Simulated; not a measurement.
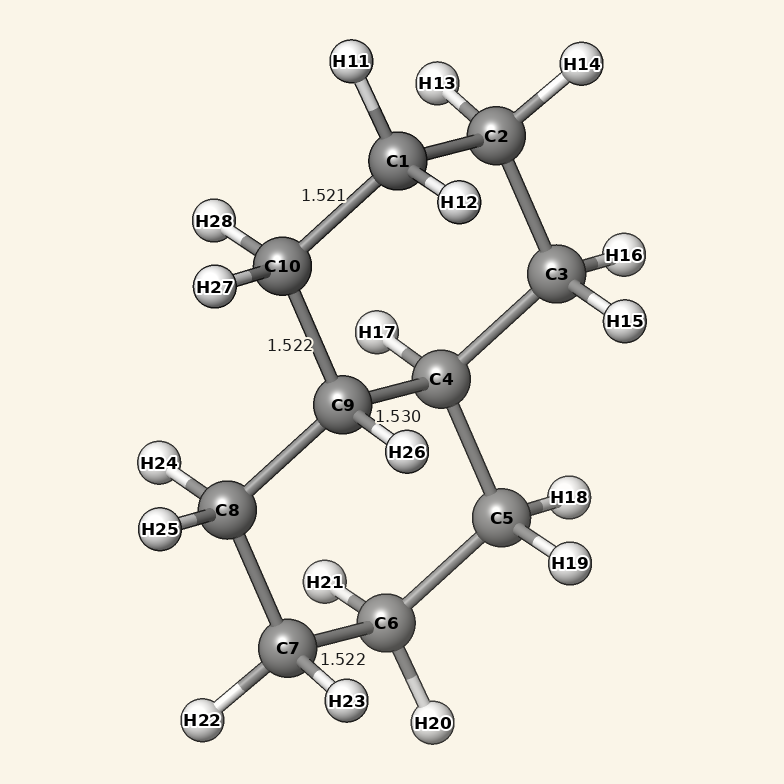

The numbers beside the sticks are distances in Å. Sticks don't show bond order. The geometry was computed by an optimisation with PBE0-D4/def2-TZVP. No frequency run is at hand to confirm it as a minimum.

Q: Assign a bond order to each marked bond.

A: C1–C10 single; C4–C9 single; C6–C7 single; C9–C10 single.

Q: Write the SMILES.

A: C1CC[C@H]2CCCC[C@@H]2C1

Time and hardware: the PBE0-D4/def2-TZVP relaxation behind this took 25 s of wall time on one NVIDIA H100 GPU, with 4 threads of AMD EPYC 7R13. Shared host and GPU; development build.
